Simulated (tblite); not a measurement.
## C3H9Cl3OSi2: geometry relaxation (part 1 of 2)

The run: geometry relaxation of C3H9Cl3OSi2, SMILES C[Si](C)(C)O[Si](Cl)(Cl)Cl. Method and program: GFN2-xTB geometry optimisation, gas phase (tblite 0.8.0).

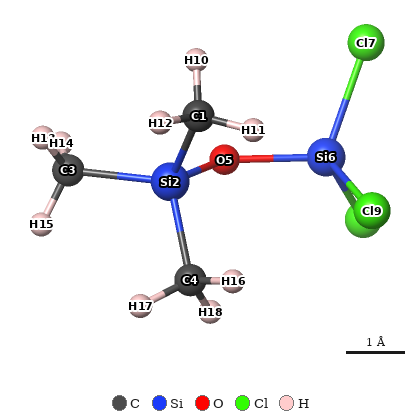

Fig. 1: The input geometry (ball-and-stick view, seen at a tilt; atoms are numbered from 1 in the order of the input). Bond lengths as drawn: Cl–Si 2.12 to 2.14 Å, C–H 1.03 to 1.06 Å, C–Si 1.83 to 1.86 Å and O–Si 1.76 to 1.78 Å.

**Input**
```
{"job": {"kind": "relax", "xc": "GFN2-xTB", "basis": "xTB"}, "charge": 0, "multiplicity": 1}
C     -1.969537     1.164355    -0.559608
Si    -1.232558    -0.168523     0.506295
C     -2.497160    -1.430765     0.878703
C     -0.624751     0.598351     2.052554
O      0.116125    -0.910194    -0.355806
Si     1.528390    -0.055472    -1.010404
Cl     1.426504     0.057026    -3.125421
Cl     3.310006    -1.071704    -0.430855
Cl     1.570649     1.923992    -0.192222
H     -2.168231     0.777578    -1.497597
H     -1.307706     1.962074    -0.613241
H     -2.854609     1.478594    -0.127051
H     -3.434792    -1.077266     0.593179
H     -2.284308    -2.308801     0.370173
H     -2.521710    -1.614885     1.917657
H     -0.418451     1.600866     1.910946
H     -1.329117     0.470856     2.814679
H      0.269009     0.126001     2.346298
```

The first line tells a small driver script what to run in tblite; the rest is the geometry in Å.

Run on 1 CPU thread, shared host.

Launched with:
```bash
OMP_NUM_THREADS=1 python <driver script> task.json out
```

**The program's output**
```
step      E/eV     max force
  0    -880.27013    3.032
  1    -880.88326    2.405
  2    -881.31088    1.682
  3    -881.40882    0.854
  4    -881.50823    0.500
  5    -881.52930    0.462
  6    -881.56544    0.284
  7    -881.59150    0.295
  8    -881.61184    0.262
  9    -881.62496    0.218
 10    -881.63478    0.227
 11    -881.64321    0.233
 12    -881.65051    0.228
 13    -881.65952    0.272
 14    -881.67201    0.456
 15    -881.68808    0.585
 16    -881.70585    0.564
 17    -881.72222    0.346
 18    -881.73479    0.393
 19    -881.74582    0.436
 20    -881.75450    0.268
 21    -881.75841    0.112
 22    -881.76043    0.107
 23    -881.76217    0.117
 24    -881.76438    0.157
 25    -881.76686    0.168
 26    -881.76899    0.110
 27    -881.77072    0.094
 28    -881.77277    0.125
 29    -881.77581    0.190
 30    -881.77932    0.206
 31    -881.78184    0.124
 32    -881.78325    0.087
 33    -881.78446    0.089
 34    -881.78636    0.163
 35    -881.78948    0.220
 36    -881.79333    0.190
 37    -881.79642    0.134
 38    -881.79809    0.115
 39    -881.79911    0.114
 40    -881.80044    0.116
 41    -881.80236    0.118
 42    -881.80465    0.110
 43    -881.80688    0.161
 44    -881.80879    0.152
 45    -881.81080    0.135
 46    -881.81242    0.104
 47    -881.81424    0.093
 48    -881.81612    0.096
 49    -881.81787    0.098
 50    -881.81935    0.067
 51    -881.82051    0.068
 52    -881.82129    0.056
 53    -881.82186    0.056
 54    -881.82227    0.042
 55    -881.82256    0.036
 56    -881.82278    0.042
 57    -881.82296    0.041
 58    -881.82314    0.032
 59    -881.82335    0.032
 60    -881.82364    0.035
 61    -881.82387    0.032
 62    -881.82401    0.023
 63    -881.82410    0.024
 64    -881.82420    0.030
 65    -881.82437    0.037
 66    -881.82462    0.040
 67    -881.82490    0.033
 68    -881.82514    0.030
 69    -881.82536    0.032
 70    -881.82559    0.042
 71    -881.82590    0.042
 72    -881.82628    0.055
 73    -881.82671    0.058
 74    -881.82718    0.050
 75    -881.82770    0.059
 76    -881.82825    0.068
 77    -881.82846    0.083
 78    -881.82903    0.048
 79    -881.82926    0.035
 80    -881.82948    0.025
 81    -881.82956    0.023
 82    -881.82968    0.019
 83    -881.82977    0.023
 84    -881.82993    0.035
 85    -881.83013    0.042
 86    -881.83038    0.047
 87    -881.83066    0.051
 88    -881.83098    0.044
 89    -881.83137    0.066
 90    -881.83189    0.092
 91    -881.83259    0.108
 92    -881.83173    0.221
 93    -881.83397    0.081
 94    -881.83473    0.070
 95    -881.83526    0.193
 96    -881.83650    0.061
 97    -881.83696    0.059
 98    -881.83684    0.202
 99    -881.83823    0.057
100    -881.83880    0.059
101    -881.84051    0.168
102    -881.84144    0.081
103    -881.84194    0.075
104    -881.84285    0.065
105    -881.84330    0.038
106    -881.84371    0.035
107    -881.84401    0.040
108    -881.84422    0.048
109    -881.84441    0.043
110    -881.84458    0.027
111    -881.84469    0.028
112    -881.84476    0.020
113    -881.84483    0.023
114    -881.84492    0.026
115    -881.84502    0.027
116    -881.84510    0.020
117    -881.84517    0.021
118    -881.84522    0.021
119    -881.84527    0.020
120    -881.84533    0.017
121    -881.84538    0.018
122    -881.84543    0.018
123    -881.84548    0.019
124    -881.84552    0.014
125    -881.84555    0.011
126    -881.84557    0.011
127    -881.84559    0.010
128    -881.84561    0.008
```

**Trajectory as extended XYZ (Å, eV, eV/Å), 27 frames, from step=0 to step=128**
```
18
Properties=species:S:1:pos:R:3:forces:R:3 step=0 energy=-880.27013
C    -1.9695    1.1644   -0.5596    0.6800  -0.8950   0.6360
Si   -1.2326   -0.1685    0.5063    1.8160  -0.4640  -1.7480
C    -2.4972   -1.4308    0.8787    0.1930  -0.0890   0.4470
C    -0.6248    0.5984    2.0526    0.3630  -0.7250   0.1140
O     0.1161   -0.9102   -0.3558    1.7390   2.4040  -0.6250
Si    1.5284   -0.0555   -1.0104   -1.3080  -0.9170   0.7310
Cl    1.4265    0.0570   -3.1254   -0.0070  -0.1200   1.6430
Cl    3.3100   -1.0717   -0.4309   -1.4850   0.7490  -0.4180
Cl    1.5706    1.9240   -0.1922    0.0500  -1.4720  -0.6720
H    -2.1682    0.7776   -1.4976   -0.3910  -0.4610  -1.9440
H    -1.3077    1.9621   -0.6132    0.9990   1.4760  -0.3580
H    -2.8546    1.4786   -0.1271   -1.7290   0.7610   0.7080
H    -3.4348   -1.0773    0.5932   -1.5160   0.3900  -0.4630
H    -2.2843   -2.3088    0.3702    0.1480  -1.7100  -0.7810
H    -2.5217   -1.6149    1.9177   -0.0850  -0.4130   1.0410
H    -0.4185    1.6009    1.9109    0.3430   1.9780  -0.0540
H    -1.3291    0.4709    2.8147   -0.9170   0.0240   1.1930
H     0.2690    0.1260    2.3463    1.1050  -0.5170   0.5510
18
Properties=species:S:1:pos:R:3:forces:R:3 step=5 energy=-881.52930
C    -1.9657    1.1673   -0.5808    0.0560  -0.0640  -0.0260
Si   -1.1622   -0.1910    0.4574   -0.1200   0.1280   0.0680
C    -2.4939   -1.4700    0.8719    0.1600  -0.0700  -0.1120
C    -0.5877    0.5945    2.0773    0.0790  -0.0320  -0.0300
O     0.1921   -0.7690   -0.3805    0.0080   0.2570   0.0270
Si    1.5147   -0.0610   -0.9936   -0.4070  -0.0700   0.2080
Cl    1.4160    0.0397   -2.9825   -0.1400  -0.0800  -0.1780
Cl    3.1760   -1.0194   -0.4597    0.0480  -0.2420   0.1380
Cl    1.5799    1.7983   -0.2522    0.1290   0.2590   0.0270
H    -2.1865    0.7931   -1.5739   -0.0600   0.2020  -0.1260
H    -1.2939    2.0159   -0.6498   -0.1110   0.0920  -0.1990
H    -2.8908    1.5000   -0.1179    0.0620   0.0200  -0.1160
H    -3.4672   -1.0823    0.5797    0.1340  -0.1430  -0.0250
H    -2.3093   -2.3993    0.3544   -0.1870  -0.2370   0.0490
H    -2.5254   -1.6465    1.9429    0.0290  -0.1430  -0.1300
H    -0.4039    1.6548    1.9333    0.1040  -0.0380   0.1700
H    -1.3423    0.4815    2.8504    0.1340   0.0450   0.0130
H     0.3281    0.1153    2.4019    0.0800   0.1180   0.2430
18
Properties=species:S:1:pos:R:3:forces:R:3 step=10 energy=-881.63478
C    -1.9652    1.1810   -0.6151   -0.0860   0.0830   0.0010
Si   -1.1800   -0.1652    0.4722   -0.1380   0.0750   0.0920
C    -2.4654   -1.5190    0.8437   -0.0650  -0.0090   0.0190
C    -0.5523    0.5957    2.1000   -0.0650   0.0750   0.0720
O     0.1644   -0.7046   -0.3580    0.1400  -0.1370  -0.0750
Si    1.4900   -0.0441   -0.9739    0.0530   0.1170  -0.0240
Cl    1.3670    0.0072   -2.9725   -0.0950  -0.0490  -0.0120
Cl    3.1215   -1.0674   -0.4305   -0.0870  -0.1100   0.0810
Cl    1.6260    1.8348   -0.2664    0.1090   0.0580  -0.0450
H    -2.2050    0.8466   -1.6223    0.0260  -0.0760   0.0810
H    -1.3194    2.0500   -0.7133    0.0100  -0.0320   0.0150
H    -2.8877    1.5138   -0.1496   -0.0500   0.0780  -0.0770
H    -3.4381   -1.1240    0.5635   -0.0030  -0.0690  -0.0330
H    -2.3550   -2.4824    0.3577    0.1820   0.1090  -0.0800
H    -2.5095   -1.6974    1.9136    0.0660  -0.0600  -0.0070
H    -0.3649    1.6601    1.9837    0.0570  -0.0280   0.0050
H    -1.3111    0.4945    2.8690    0.0130   0.0080   0.0860
H     0.3623    0.1425    2.4764   -0.0680  -0.0340  -0.0970
18
Properties=species:S:1:pos:R:3:forces:R:3 step=15 energy=-881.68808
C    -1.9899    1.2081   -0.6197    0.0610  -0.0820   0.0470
Si   -1.2056   -0.1314    0.4919    0.1330  -0.0330  -0.0730
C    -2.4526   -1.5366    0.8320    0.1450   0.0550  -0.0430
C    -0.5639    0.6143    2.1297    0.0460  -0.0780  -0.0640
O     0.1697   -0.6881   -0.3464   -0.3440   0.3980   0.2540
Si    1.4871   -0.0066   -0.9676   -0.0400  -0.2800   0.0260
Cl    1.2930   -0.0327   -2.9675    0.0190   0.0310   0.0880
Cl    3.0389   -1.1429   -0.3754   -0.0990   0.0910  -0.0400
Cl    1.7102    1.8814   -0.3021    0.0330  -0.0980  -0.0770
H    -2.2045    0.8316   -1.6148   -0.0020  -0.0710  -0.0360
H    -1.3270    2.0597   -0.7398    0.0160   0.0260   0.0270
H    -2.9236    1.5719   -0.2039    0.0060   0.0110   0.0320
H    -3.4394   -1.1869    0.5423    0.0050  -0.0570   0.0760
H    -2.2764   -2.4708    0.3113    0.1410   0.0580  -0.0810
H    -2.4747   -1.7599    1.8953   -0.0400   0.0060  -0.0650
H    -0.3197    1.6654    2.0172   -0.0930   0.0730   0.0110
H    -1.2916    0.5146    2.9297   -0.0150   0.0830  -0.0570
H     0.3478    0.1307    2.4659    0.0280  -0.1340  -0.0260
18
Properties=species:S:1:pos:R:3:forces:R:3 step=20 energy=-881.75450
C    -2.0191    1.2373   -0.6267   -0.0380   0.0470  -0.0300
Si   -1.2580   -0.0605    0.5362   -0.1890   0.1430   0.1260
C    -2.4017   -1.5565    0.7990   -0.0180  -0.0270   0.0040
C    -0.5622    0.6323    2.1653   -0.0270   0.0560   0.0530
O     0.1105   -0.5499   -0.2750    0.0700  -0.0840  -0.0730
Si    1.4581   -0.0126   -0.9467   -0.0920   0.0830   0.0120
Cl    1.1922   -0.0835   -2.9290    0.0450  -0.0150  -0.0730
Cl    2.8973   -1.2329   -0.3052    0.1520  -0.0830   0.0050
Cl    1.8440    1.8885   -0.3905   -0.0060  -0.1140  -0.0320
H    -2.2018    0.7935   -1.6037   -0.0030   0.0470   0.0210
H    -1.3376    2.0722   -0.7702    0.0080  -0.0170  -0.0160
H    -2.9587    1.6480   -0.2727   -0.0100  -0.0560   0.0580
H    -3.4224   -1.2987    0.5334    0.0250   0.0070  -0.0780
H    -2.1162   -2.4284    0.2188    0.0320   0.0540  -0.0160
H    -2.4285   -1.8491    1.8433    0.0930  -0.0350   0.0300
H    -0.2837    1.6787    2.0688    0.0500  -0.0340  -0.0240
H    -1.2645    0.5687    2.9890   -0.0500  -0.0300   0.0040
H     0.3301    0.0749    2.4442   -0.0420   0.0590   0.0310
18
Properties=species:S:1:pos:R:3:forces:R:3 step=25 energy=-881.76686
C    -2.0317    1.2503   -0.6253   -0.0040   0.0100  -0.0020
Si   -1.2823   -0.0316    0.5549    0.0640  -0.0760  -0.0400
C    -2.3915   -1.5557    0.7967    0.0250  -0.0070  -0.0200
C    -0.5743    0.6451    2.1806    0.0130   0.0100   0.0150
O     0.0908   -0.5373   -0.2654   -0.0060  -0.0060  -0.0050
Si    1.4421   -0.0237   -0.9436    0.0600  -0.1540  -0.0290
Cl    1.1904   -0.0971   -2.9340    0.0310  -0.0380   0.0190
Cl    2.8962   -1.2549   -0.3022   -0.0620   0.0480  -0.0660
Cl    1.8676    1.8660   -0.4122    0.0010   0.0250   0.0270
H    -2.2051    0.7961   -1.5975   -0.0480   0.0140  -0.0140
H    -1.3399    2.0740   -0.7778   -0.0420   0.0560   0.0160
H    -2.9729    1.6545   -0.2716   -0.0120   0.0350   0.0070
H    -3.4148   -1.3230    0.5161    0.0240  -0.0240   0.0430
H    -2.0707   -2.3997    0.1951    0.0290   0.0080  -0.0180
H    -2.3986   -1.8754    1.8350   -0.0120   0.0050  -0.0470
H    -0.2660    1.6805    2.0758   -0.0360   0.0490   0.0450
H    -1.2741    0.5772    3.0058   -0.0220   0.0660   0.0080
H     0.3125    0.0768    2.4478   -0.0040  -0.0230   0.0600
18
Properties=species:S:1:pos:R:3:forces:R:3 step=30 energy=-881.77932
C    -2.0517    1.2714   -0.6223   -0.0020   0.0030   0.0340
Si   -1.2880   -0.0081    0.5660    0.0170   0.0930  -0.0020
C    -2.3615   -1.5612    0.7798    0.0270  -0.0020  -0.0140
C    -0.5862    0.6673    2.2066   -0.0160  -0.0060  -0.0250
O     0.0744   -0.5303   -0.2622    0.0290   0.0010   0.0080
Si    1.4369   -0.0676   -0.9522   -0.0260   0.2040  -0.0100
Cl    1.1997   -0.1421   -2.9392   -0.0200  -0.0500  -0.0580
Cl    2.8824   -1.2866   -0.3213    0.0930  -0.1450   0.0440
Cl    1.8970    1.8296   -0.4323   -0.0340  -0.0640  -0.0020
H    -2.2363    0.8181   -1.5947    0.0010  -0.0040   0.0460
H    -1.3709    2.1040   -0.7840   -0.0110  -0.0040   0.0300
H    -2.9930    1.6785   -0.2683    0.0090  -0.0150   0.0460
H    -3.3936   -1.3674    0.5095   -0.0160   0.0310  -0.0090
H    -2.0033   -2.3705    0.1542    0.0110  -0.0510  -0.0400
H    -2.3602   -1.9144    1.8050    0.0270   0.0000   0.0370
H    -0.2575    1.6992    2.1118   -0.0220  -0.0190  -0.0220
H    -1.2942    0.6230    3.0289   -0.0380   0.0140  -0.0740
H     0.2836    0.0792    2.4931   -0.0300   0.0150   0.0120
18
Properties=species:S:1:pos:R:3:forces:R:3 step=35 energy=-881.78948
C    -2.0599    1.2834   -0.6047   -0.0050   0.0100   0.0060
Si   -1.2720    0.0019    0.5592   -0.0470  -0.1200   0.0180
C    -2.3398   -1.5611    0.7693   -0.0050  -0.0220  -0.0140
C    -0.5999    0.6796    2.2064   -0.0080   0.0280   0.0100
O     0.0848   -0.5346   -0.2681    0.0560   0.0340  -0.0300
Si    1.4469   -0.0766   -0.9663    0.0780  -0.2060  -0.0100
Cl    1.2194   -0.1825   -2.9593   -0.0160  -0.0120   0.0600
Cl    2.9044   -1.3216   -0.3455   -0.1400   0.0680  -0.0390
Cl    1.8831    1.8011   -0.4245    0.0590   0.1350   0.0100
H    -2.2572    0.8351   -1.5761   -0.0040   0.0070   0.0190
H    -1.3921    2.1249   -0.7692   -0.0010   0.0120   0.0160
H    -2.9992    1.6753   -0.2285    0.0120  -0.0120   0.0370
H    -3.3775   -1.3658    0.5084    0.0840  -0.0020   0.0120
H    -1.9838   -2.3686    0.1331   -0.0360   0.0560   0.0510
H    -2.3315   -1.9196    1.7960    0.0310   0.0190  -0.0740
H    -0.2670    1.7095    2.1151    0.0130   0.0140  -0.0350
H    -1.3368    0.6499    3.0024   -0.0480  -0.0060  -0.0290
H     0.2559    0.0919    2.5307   -0.0250  -0.0010  -0.0060
18
Properties=species:S:1:pos:R:3:forces:R:3 step=40 energy=-881.80044
C    -2.0831    1.3108   -0.5775    0.0090  -0.0280   0.0020
Si   -1.2741    0.0243    0.5680    0.0500   0.0150  -0.0400
C    -2.2900   -1.5725    0.7411    0.0120   0.0110   0.0120
C    -0.6276    0.7099    2.2208   -0.0170  -0.0260  -0.0160
O     0.0910   -0.4864   -0.2581   -0.0440  -0.0180   0.0210
Si    1.4627   -0.1056   -0.9766   -0.0360   0.1060   0.0180
Cl    1.2000   -0.2637   -2.9583   -0.0010   0.0320  -0.0060
Cl    2.8522   -1.4021   -0.3539    0.0420  -0.0200   0.0390
Cl    1.9366    1.7830   -0.4564    0.0690  -0.0570  -0.0740
H    -2.2886    0.8537   -1.5419   -0.0330   0.0270  -0.0340
H    -1.4269    2.1585   -0.7573    0.0140  -0.0170   0.0380
H    -3.0201    1.6963   -0.1895    0.0090  -0.0250   0.0390
H    -3.3331   -1.4077    0.4962   -0.0310   0.0150  -0.0140
H    -1.9082   -2.3420    0.0789   -0.0160  -0.0330  -0.0290
H    -2.2570   -1.9645    1.7517    0.0220  -0.0060   0.0380
H    -0.2563    1.7267    2.1285   -0.0260  -0.0050  -0.0310
H    -1.3971    0.7057    2.9855   -0.0080   0.0320   0.0090
H     0.1972    0.0978    2.5769   -0.0150  -0.0050   0.0260
18
Properties=species:S:1:pos:R:3:forces:R:3 step=45 energy=-881.81080
C    -2.1001    1.3206   -0.5526   -0.0310   0.0330   0.0110
Si   -1.2637    0.0315    0.5633   -0.0690  -0.0150   0.0240
C    -2.2453   -1.5840    0.7193   -0.0360  -0.0500  -0.0350
C    -0.6635    0.7295    2.2261   -0.0090   0.0190  -0.0150
O     0.0987   -0.4603   -0.2550    0.0900   0.0180  -0.0060
Si    1.4742   -0.1141   -0.9806    0.0640  -0.1030  -0.0580
Cl    1.1879   -0.3155   -2.9543   -0.0050   0.0420  -0.0500
Cl    2.8165   -1.4643   -0.3510    0.0200   0.0370   0.0350
Cl    2.0314    1.7570   -0.5229    0.0500   0.0290  -0.0080
H    -2.3393    0.8954   -1.5253    0.0170   0.0340   0.0390
H    -1.4528    2.1784   -0.7166    0.0040  -0.0180  -0.0220
H    -3.0229    1.6891   -0.1169   -0.0220  -0.0040  -0.0060
H    -3.2940   -1.4282    0.4875   -0.0160  -0.0210   0.0810
H    -1.8673   -2.3322    0.0287    0.0000  -0.0050   0.0150
H    -2.1776   -1.9961    1.7214   -0.0530  -0.0100  -0.0200
H    -0.2673    1.7355    2.1129    0.0180  -0.0260   0.0160
H    -1.4646    0.7733    2.9570   -0.0010   0.0090  -0.0070
H     0.1273    0.1065    2.6373   -0.0190   0.0290   0.0050
18
Properties=species:S:1:pos:R:3:forces:R:3 step=50 energy=-881.81935
C    -2.1204    1.3339   -0.5234    0.0200  -0.0170   0.0020
Si   -1.2611    0.0288    0.5570    0.0590  -0.0070   0.0020
C    -2.2196   -1.6034    0.6981   -0.0010   0.0310   0.0410
C    -0.6996    0.7470    2.2260    0.0120   0.0050   0.0140
O     0.1276   -0.4279   -0.2480   -0.0090   0.0660   0.0110
Si    1.5027   -0.1392   -1.0024   -0.0220   0.0420   0.0260
Cl    1.1797   -0.3386   -2.9717    0.0160   0.0030  -0.0060
Cl    2.8068   -1.5037   -0.3334    0.0390   0.0060  -0.0090
Cl    2.1281    1.7290   -0.5876    0.0040  -0.0610  -0.0190
H    -2.3789    0.9413   -1.5020   -0.0160  -0.0470  -0.0130
H    -1.4721    2.1904   -0.6858   -0.0210   0.0410   0.0300
H    -3.0348    1.6835   -0.0557    0.0030   0.0480  -0.0220
H    -3.2762   -1.4534    0.5070   -0.0250  -0.0370  -0.0310
H    -1.8396   -2.3325   -0.0105   -0.0620  -0.0210  -0.0020
H    -2.1313   -2.0280    1.6924    0.0150  -0.0460   0.0180
H    -0.2707    1.7370    2.1012    0.0130   0.0230  -0.0040
H    -1.5230    0.8346    2.9277   -0.0180   0.0000  -0.0260
H     0.0602    0.1235    2.6892   -0.0050  -0.0280  -0.0110
18
Properties=species:S:1:pos:R:3:forces:R:3 step=55 energy=-881.82256
C    -2.1306    1.3418   -0.5114   -0.0120   0.0050   0.0030
Si   -1.2623    0.0341    0.5615   -0.0280   0.0070  -0.0010
C    -2.2041   -1.6135    0.6916   -0.0080  -0.0210  -0.0110
C    -0.7131    0.7587    2.2310   -0.0040   0.0000  -0.0150
O     0.1378   -0.3819   -0.2377   -0.0190  -0.0160   0.0010
Si    1.5120   -0.1470   -1.0072    0.0110   0.0230  -0.0130
Cl    1.1700   -0.3568   -2.9726    0.0110  -0.0200  -0.0050
Cl    2.7930   -1.5271   -0.3244    0.0250  -0.0080  -0.0170
Cl    2.1885    1.7056   -0.6294    0.0270   0.0230   0.0070
H    -2.3980    0.9506   -1.4893    0.0120  -0.0120   0.0130
H    -1.4882    2.2044   -0.6702    0.0020  -0.0120  -0.0060
H    -3.0410    1.6961   -0.0388   -0.0170   0.0010  -0.0080
H    -3.2658   -1.4823    0.5080    0.0040   0.0210   0.0170
H    -1.8312   -2.3313   -0.0335   -0.0080   0.0130   0.0000
H    -2.0993   -2.0606    1.6756    0.0100   0.0110   0.0010
H    -0.2646    1.7404    2.1017    0.0040  -0.0130   0.0100
H    -1.5509    0.8673    2.9116   -0.0040   0.0080   0.0140
H     0.0256    0.1237    2.7117   -0.0050  -0.0080   0.0090
```

The GFN2-xTB geometry optimisation behind this (18 atoms in its input) took 8.8 s of wall time on one thread of AMD EPYC 7R43. The machine was shared with other jobs.
